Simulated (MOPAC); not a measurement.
Frequency calculation, with input and output: SnH$_{3}$S$_{3}$F (part 1 of 2)

The run: frequency calculation of SnH$_{3}$S$_{3}$F. Method and program: PM3, closed shell (MOPAC 23.2.5).

The geometry was optimised with PM3.

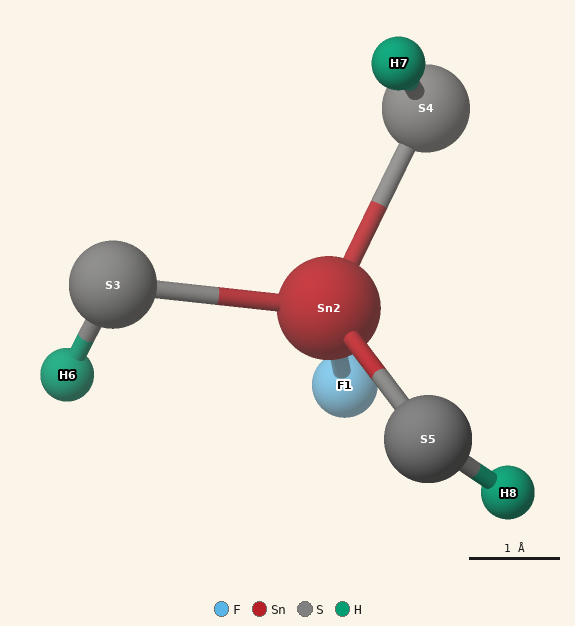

The input geometry (ball-and-stick view, seen at a tilt; atoms are numbered from 1 in the order of the input). Sticks mark near contacts. Bond lengths as drawn: F–Sn 1.93 Å, H–S 1.31 Å and S–Sn 2.49 to 2.50 Å.

Input file (mol.mop)
```
THERMO(200,600,200) FORCE SINGLET PM3 AUX(PRECISION=6) THREADS=1
FH3S3Sn charge 0
[F][Sn]([SH])([SH])[SH]
F -1.455274 1 -0.226001 1 1.402269 1
Sn -0.221106 1 -0.022480 1 -0.064057 1
S 2.096077 1 0.268646 1 0.806966 1
S -0.947777 1 2.017278 1 -1.297606 1
S -0.346581 1 -2.099200 1 -1.441217 1
H 2.001543 1 -0.374432 1 1.947500 1
H 0.034920 1 2.097540 1 -2.165771 1
H -1.577969 1 -2.476526 1 -1.184383 1
```

Launch command:
```bash
mopac mol.mop
```

Log
```
MOPAC v23.2.5
PM3 CALCULATION RESULTS

 *  PM3        - The PM3 Hamiltonian to be used
 *  SINGLET    - SPIN STATE DEFINED AS A SINGLET
 *  FORCE      - FORCE CALCULATION SPECIFIED
 *  THREADS=1  - MULTI-THREADING NOT USED
 *  AUX        - OUTPUT AUXILIARY INFORMATION
 *  THERMO     - THERMODYNAMIC QUANTITIES TO BE CALCULATED
THERMO(200,600,200) FORCE SINGLET PM3 AUX(PRECISION=6) THREADS=1
 FH3S3Sn charge 0
 [F][Sn]([SH])([SH])[SH]
   ATOM   CHEMICAL          X               Y               Z
  NUMBER   SYMBOL      (ANGSTROMS)     (ANGSTROMS)     (ANGSTROMS)

     1       F         -1.45527400  *  -0.22600100  *   1.40226900  *
     2      Sn         -0.22110600  *  -0.02248000  *  -0.06405700  *
     3       S          2.09607700  *   0.26864600  *   0.80696600  *
     4       S         -0.94777700  *   2.01727800  *  -1.29760600  *
     5       S         -0.34658100  *  -2.09920000  *  -1.44121700  *
     6       H          2.00154300  *  -0.37443200  *   1.94750000  *
     7       H          0.03492000  *   2.09754000  *  -2.16577100  *
     8       H         -1.57796900  *  -2.47652600  *  -1.18438300  *

          CARTESIAN COORDINATES

    NO.       ATOM           X           Y           Z

     1         F         -1.4553     -0.2260      1.4023
     2        Sn         -0.2211     -0.0225     -0.0641
     3         S          2.0961      0.2686      0.8070
     4         S         -0.9478      2.0173     -1.2976
     5         S         -0.3466     -2.0992     -1.4412
     6         H          2.0015     -0.3744      1.9475
     7         H          0.0349      2.0975     -2.1658
     8         H         -1.5780     -2.4765     -1.1844

           Empirical Formula: H3 F Sn S3  =     8 atoms

      MOLECULAR POINT GROUP   :   C1

 SINGLET STATE CALCULATION

      RHF CALCULATION, NO. OF DOUBLY OCCUPIED LEVELS = 16

          HEAT OF FORMATION =     -47.717361 KCALS/MOLE

          CARTESIAN COORDINATE DERIVATIVES

   NUMBER  ATOM         X            Y            Z

     1       F      0.000426     0.000603    -0.001521
     2      Sn     -0.001040    -0.001482    -0.002128
     3       S     -0.002035    -0.000431    -0.002787
     4       S     -0.003152    -0.000884    -0.000748
     5       S     -0.000348     0.001999     0.000216
     6       H      0.001814    -0.000934     0.005070
     7       H      0.003737     0.000241     0.000866
     8       H      0.000599     0.000888     0.001031

 DIPOLE           X         Y         Z       TOTAL
 POINT-CHG.     1.740     0.053    -0.209     1.754
 HYBRID        -1.737     0.013     0.903     1.958
 SUM            0.003     0.066     0.694     0.697

          GRADIENT NORM =   0.00922

          MOLECULAR WEIGHT =  236.89

          ROTATIONAL CONSTANTS IN CM(-1)

          A =    0.04190711   B =    0.04093695   C =    0.02982357

           PRINCIPAL MOMENTS OF INERTIA IN UNITS OF 10**(-40)*GRAM-CM**2

          A =      667.9714   B =      683.8016   C =      938.6116

          ORIENTATION OF MOLECULE IN FORCE CALCULATION

    NO.       ATOM         X         Y         Z

     1          F      -2.0892   -0.0002   -0.0020
     2         Sn      -0.1618   -0.0002   -0.0020
     3          S       0.6900    2.3422   -0.0020
     4          S       0.5267   -1.1747   -2.0893
     5          S       0.5863   -1.1666    2.0729
     6          H      -0.3061    2.9551    0.5941
     7          H       1.8250   -0.9875   -2.0157
     8          H      -0.4375   -1.9638    2.2755

    FIRST DERIVATIVES WILL BE USED IN THE CALCULATION OF SECOND DERIVATIVES

          ESTIMATED TIME TO COMPLETE CALCULATION =        0.38 SECONDS

    FOR POINT-GROUP C1   THERE ARE   1 UNIQUE SYMMETRY FUNCTIONS.

 STEP:   1 TIME =     0.00 SECS, INTEGRAL =      0.00 TIME LEFT: 172799.99
 STEP:   2 TIME =     0.00 SECS, INTEGRAL =      0.00 TIME LEFT: 172799.99
 STEP:   3 TIME =     0.00 SECS, INTEGRAL =      0.00 TIME LEFT: 172799.99
 STEP:   4 TIME =     0.00 SECS, INTEGRAL =      0.00 TIME LEFT: 172799.99
 STEP:   5 TIME =     0.00 SECS, INTEGRAL =      0.00 TIME LEFT: 172799.99
 STEP:   6 TIME =     0.00 SECS, INTEGRAL =      0.00 TIME LEFT: 172799.99
 STEP:   7 TIME =     0.00 SECS, INTEGRAL =      0.00 TIME LEFT: 172799.99
 STEP:   8 TIME =     0.00 SECS, INTEGRAL =      0.00 TIME LEFT: 172799.99
 STEP:   9 TIME =     0.00 SECS, INTEGRAL =      0.00 TIME LEFT: 172799.99
 STEP:  10 TIME =     0.00 SECS, INTEGRAL =      0.01 TIME LEFT: 172799.98
 STEP:  11 TIME =     0.00 SECS, INTEGRAL =      0.01 TIME LEFT: 172799.98
 STEP:  12 TIME =     0.00 SECS, INTEGRAL =      0.02 TIME LEFT: 172799.98
 STEP:  13 TIME =     0.00 SECS, INTEGRAL =      0.02 TIME LEFT: 172799.97
 STEP:  14 TIME =     0.00 SECS, INTEGRAL =      0.02 TIME LEFT: 172799.97
 STEP:  15 TIME =     0.00 SECS, INTEGRAL =      0.03 TIME LEFT: 172799.96
 STEP:  16 TIME =     0.00 SECS, INTEGRAL =      0.03 TIME LEFT: 172799.96
 STEP:  17 TIME =     0.00 SECS, INTEGRAL =      0.04 TIME LEFT: 172799.96
 STEP:  18 TIME =     0.00 SECS, INTEGRAL =      0.04 TIME LEFT: 172799.95
 STEP:  19 TIME =     0.00 SECS, INTEGRAL =      0.04 TIME LEFT: 172799.95
 STEP:  20 TIME =     0.00 SECS, INTEGRAL =      0.05 TIME LEFT: 172799.95
 STEP:  21 TIME =     0.00 SECS, INTEGRAL =      0.05 TIME LEFT: 172799.94
 STEP:  22 TIME =     0.00 SECS, INTEGRAL =      0.05 TIME LEFT: 172799.94
 STEP:  23 TIME =     0.00 SECS, INTEGRAL =      0.06 TIME LEFT: 172799.93
 STEP:  24 TIME =     0.00 SECS, INTEGRAL =      0.06 TIME LEFT: 172799.93

(To convert to Hartree/Bohr^2, multiply by (10^(-21) x N x a0^2)/(4.184 x 627.51) =  0.0642)

           FORCE MATRIX IN MILLIDYNES/ANGSTROM

                  F  1      Sn  2       S  3       S  4       S  5       H  6
 ------------------------------------------------------------------------------
     F    1   5.453390
    Sn    2   5.214422   6.836072
     S    3   0.166372   1.375985   2.531250
     S    4   0.139265   1.420278   0.094888   2.530954
     S    5   0.179829   1.366767   0.079234   0.077585   2.518163
     H    6   0.027475   0.192301   1.621956   0.040660   0.011432   1.634143
     H    7   0.048036   0.184550   0.017913   1.613138   0.015559   0.007200
     H    8   0.029715   0.185006   0.027412   0.018114   1.618420   0.005573

                  H  7       H  8
 ------------------------------
     H    7   1.626691
     H    8   0.005080   1.630556

          HEAT OF FORMATION =     -47.717361 KCALS/MOLE

          ZERO POINT ENERGY      13.683 KCAL/MOL

           NORMAL COORDINATE ANALYSIS (Total motion = 1 Angstrom)

   Root No.       1         2         3         4         5         6         7         8

                 1 A       2 A       3 A       4 A       5 A       6 A       7 A       8 A

                  26.1      78.5      82.1      95.5     108.1     129.2     146.6     156.2

           1   -0.0022   -0.0024    0.0006    0.0666   -0.0016   -0.0024   -0.0003   -0.0008
           2   -0.0255   -0.0431   -0.0231   -0.0045   -0.0130    0.0045    0.2224   -0.0229
           3    0.0227   -0.0377    0.0222    0.0086    0.0020    0.0540    0.0269    0.1634
           4   -0.0024   -0.0025    0.0009    0.0700   -0.0016   -0.0022   -0.0005   -0.0007
           5   -0.0047   -0.0174   -0.0108   -0.0016    0.0149   -0.0005   -0.0393    0.0047
           6   -0.0004   -0.0173    0.0163   -0.0041    0.0012   -0.0174   -0.0028   -0.0251
           7    0.0052    0.0416    0.0213   -0.0907    0.0029    0.0008   -0.0616    0.0099
           8   -0.0093   -0.0312   -0.0168    0.0601    0.0123    0.0025   -0.0089   -0.0036
           9   -0.0378    0.0857   -0.0605    0.0055   -0.0075    0.0347   -0.0063    0.0087
          10    0.0120   -0.0404    0.0094   -0.0978    0.0061    0.0166    0.0410    0.0366
          11    0.0295    0.0043    0.0643   -0.0293   -0.0405   -0.0275    0.0060   -0.0015
          12   -0.0122   -0.0402   -0.0250   -0.0417    0.0328    0.0078   -0.0156   -0.0113
          13   -0.0175    0.0053   -0.0293   -0.0989   -0.0063    0.0006    0.0189   -0.0465
          14    0.0131    0.1156   -0.0074   -0.0204   -0.0237    0.0046    0.0180    0.0135
          15    0.0160    0.0507    0.0257    0.0505   -0.0201   -0.0144    0.0185    0.0046
          16    0.3581    0.0006   -0.0709   -0.1104    0.0509   -0.0202   -0.0508   -0.0515
          17   -0.1062   -0.0216    0.0606   -0.0575    0.0033   -0.0089   -0.0810    0.0152
          18    0.6503    0.0082   -0.2950    0.0971    0.0824    0.0120    0.0897   -0.1125
          19    0.0102   -0.0643   -0.0205   -0.0929   -0.0396   -0.0153    0.0162    0.0549
          20    0.0355    0.2370    0.3334   -0.0191    0.3777    0.2584    0.2109   -0.1851
          21    0.0016   -0.2132   -0.1772   -0.1909   -0.2207   -0.1498   -0.0756    0.1586
          22   -0.0340    0.1992   -0.0647   -0.1522    0.1233   -0.2295    0.1504    0.0892
          23    0.0425   -0.1729    0.0409    0.0221   -0.2373    0.3753   -0.1732   -0.2232
          24    0.0490   -0.1105    0.0373   -0.0417   -0.2045    0.2794   -0.0773   -0.2324

   Root No.       9        10        11        12        13        14        15        16

                 9 A      10 A      11 A      12 A      13 A      14 A      15 A      16 A

                 304.9     328.0     329.3     663.5     667.6     692.0     748.4    1669.3

           1   -0.0366   -0.0043    0.0008    0.0056    0.0013    0.0073    0.6780    0.0000
           2   -0.0038   -0.0109   -0.0016    0.0006    0.0048   -0.0006   -0.0007   -0.0001
           3   -0.0046    0.0094   -0.0061    0.0046   -0.0002   -0.0022    0.0002   -0.0002
           4   -0.0376   -0.0036   -0.0004    0.0005   -0.0008    0.0041   -0.1073   -0.0001
           5    0.0022   -0.0886   -0.0334    0.0006   -0.0028    0.0003    0.0000    0.0001
           6   -0.0027    0.0349   -0.0867   -0.0014   -0.0009   -0.0004    0.0007    0.0001
           7    0.0566    0.0817    0.0295   -0.0065   -0.0136   -0.0104    0.0011    0.0021
           8    0.1545    0.2288    0.0773   -0.0022   -0.0083   -0.0054    0.0026   -0.0012
           9    0.0004    0.0001   -0.0039    0.0020    0.0061    0.0041   -0.0012   -0.0012
          10    0.0467   -0.0081   -0.0707    0.0046    0.0029   -0.0085   -0.0021   -0.0235
          11   -0.0766    0.0127    0.1147    0.0045    0.0022   -0.0099   -0.0008   -0.0036
          12   -0.1385    0.0273    0.2026    0.0073    0.0046   -0.0137   -0.0014   -0.0017
          13    0.0531   -0.0591    0.0420   -0.0137    0.0100   -0.0054   -0.0005    0.0029
          14   -0.0842    0.0873   -0.0700   -0.0007    0.0007   -0.0001    0.0001    0.0022
          15    0.1491   -0.1605    0.1182   -0.0098    0.0075   -0.0038    0.0013   -0.0005
          16    0.0606    0.0695    0.0093    0.0976    0.2118    0.1480   -0.0536   -0.0657
          17    0.1396    0.1776    0.0593    0.1894    0.3848    0.2796   -0.0964    0.0415
          18    0.0119    0.0167   -0.0242   -0.0264   -0.0320   -0.0309    0.0078    0.0400
          19    0.0347   -0.0019   -0.0612    0.0379    0.0237   -0.0621   -0.0051    0.7556
          20   -0.0475   -0.0382    0.1190   -0.1524   -0.0934    0.2398    0.0106    0.1034
          21   -0.0875    0.0735    0.1888   -0.2496   -0.1587    0.4052    0.0095    0.0341
          22    0.0482   -0.0272    0.0583    0.1979   -0.1445    0.0667   -0.0384   -0.0920
          23   -0.0738    0.0417   -0.0944   -0.1686    0.1218   -0.0559    0.0333   -0.0722
          24    0.1314   -0.1407    0.0765    0.3647   -0.2712    0.1313   -0.0642    0.0199

   Root No.      17        18

                17 A      18 A

                1672.5    1673.8

           1   -0.0000   -0.0000
           2   -0.0002    0.0002
           3    0.0001    0.0000
           4    0.0001    0.0001
           5   -0.0001    0.0002
           6    0.0002    0.0000
           7    0.0005   -0.0206
           8   -0.0003    0.0122
           9   -0.0004    0.0123
          10   -0.0039   -0.0031
          11   -0.0006   -0.0005
          12   -0.0002   -0.0002
          13   -0.0202   -0.0003
          14   -0.0155   -0.0001
          15    0.0037    0.0000
          16   -0.0176    0.6478
          17    0.0116   -0.4096
          18    0.0109   -0.3898
          19    0.1235    0.0987
          20    0.0165    0.0141
          21    0.0061    0.0046
          22    0.6356    0.0075
          23    0.5016    0.0057
          24   -0.1347   -0.0017

           MASS-WEIGHTED COORDINATE ANALYSIS (NORMAL COORDINATES)

   Root No.       1         2         3         4         5         6         7         8

                 1 A       2 A       3 A       4 A       5 A       6 A       7 A       8 A

                  26.1      78.5      82.1      95.5     108.1     129.2     146.6     156.2

           1   -0.0113   -0.0092    0.0034    0.2080   -0.0102   -0.0145   -0.0012   -0.0035
           2   -0.1320   -0.1672   -0.1241   -0.0142   -0.0822    0.0270    0.7953   -0.1042
           3    0.1174   -0.1461    0.1192    0.0270    0.0123    0.3206    0.0961    0.7445
           4   -0.0314   -0.0246    0.0114    0.5468   -0.0255   -0.0332   -0.0042   -0.0076
           5   -0.0602   -0.1689   -0.1454   -0.0127    0.2353   -0.0078   -0.3511    0.0538
           6   -0.0054   -0.1674    0.2186   -0.0318    0.0189   -0.2587   -0.0254   -0.2860
           7    0.0352    0.2097    0.1484   -0.3682    0.0238    0.0062   -0.2862    0.0586
           8   -0.0628   -0.1571   -0.1171    0.2439    0.1010    0.0196   -0.0415   -0.0210
           9   -0.2539    0.4318   -0.4219    0.0223   -0.0614    0.2676   -0.0291    0.0512
          10    0.0809   -0.2038    0.0653   -0.3971    0.0500    0.1285    0.1903    0.2169
          11    0.1980    0.0216    0.4484   -0.1189   -0.3328   -0.2125    0.0277   -0.0088
          12   -0.0820   -0.2027   -0.1740   -0.1694    0.2691    0.0602   -0.0725   -0.0666
          13   -0.1176    0.0269   -0.2041   -0.4016   -0.0516    0.0047    0.0880   -0.2755
          14    0.0882    0.5824   -0.0513   -0.0828   -0.1947    0.0356    0.0835    0.0798
          15    0.1077    0.2554    0.1788    0.2048   -0.1651   -0.1112    0.0857    0.0272
          16    0.4269    0.0005   -0.0876   -0.0794    0.0741   -0.0276   -0.0418   -0.0540
          17   -0.1265   -0.0193    0.0749   -0.0414    0.0048   -0.0122   -0.0667    0.0160
          18    0.7752    0.0073   -0.3646    0.0698    0.1199    0.0164    0.0739   -0.1181
          19    0.0121   -0.0575   -0.0254   -0.0669   -0.0576   -0.0210    0.0134    0.0576
          20    0.0423    0.2118    0.4121   -0.0137    0.5497    0.3536    0.1737   -0.1943
          21    0.0019   -0.1905   -0.2190   -0.1374   -0.3212   -0.2050   -0.0623    0.1665
          22   -0.0405    0.1780   -0.0799   -0.1095    0.1794   -0.3141    0.1238    0.0936
          23    0.0506   -0.1545    0.0505    0.0159   -0.3453    0.5136   -0.1426   -0.2343
          24    0.0583   -0.0988    0.0461   -0.0300   -0.2977    0.3823   -0.0636   -0.2439

   Root No.       9        10        11        12        13        14        15        16

                 9 A      10 A      11 A      12 A      13 A      14 A      15 A      16 A

                 304.9     328.0     329.3     663.5     667.6     692.0     748.4    1669.3
```

Run time: the MOPAC run behind this (8 atoms in its input) took 0.12 s of wall time on one thread of Arm Neoverse V2. The host was shared with other jobs, which can slow a run.
